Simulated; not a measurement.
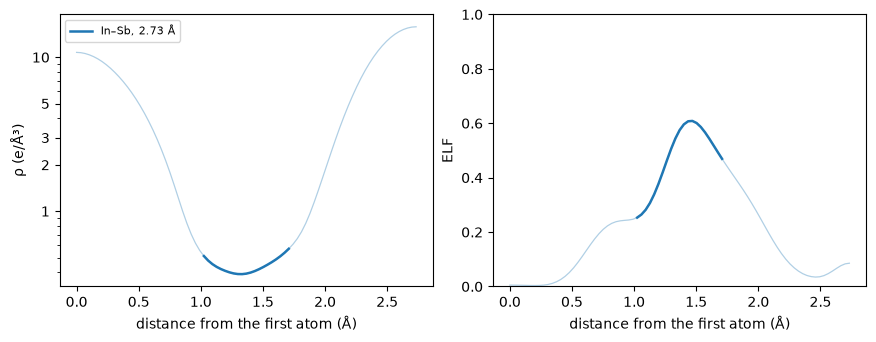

InSb (slab). Valence charge density (pseudo) and electron localisation function along straight lines between neighbouring atoms. Thin, pale parts lie inside the atomic spheres.

A point of a scan over the structure, not its minimum; not relaxed (largest force 0.4 eV/Å); PAW files of the earlier set (soft_1).

Level of theory: DFT PBE+D3(BJ), scalar-relativistic, plane waves, PAW.

The density is the valence pseudo-density of a PAW calculation; it isn't the true density close to the nuclei.

Q: What can be read from the curves?

A: In–Sb (2.73 Å): ρ at the midpoint is about 0.39 e/Å³; the ELF reaches about 0.60 near the midpoint.

Run time: the PBE+D3(BJ) single point behind this took 24 s of wall time on one thread of Intel Xeon Platinum 8488C (Sapphire Rapids). Shared host; development build.
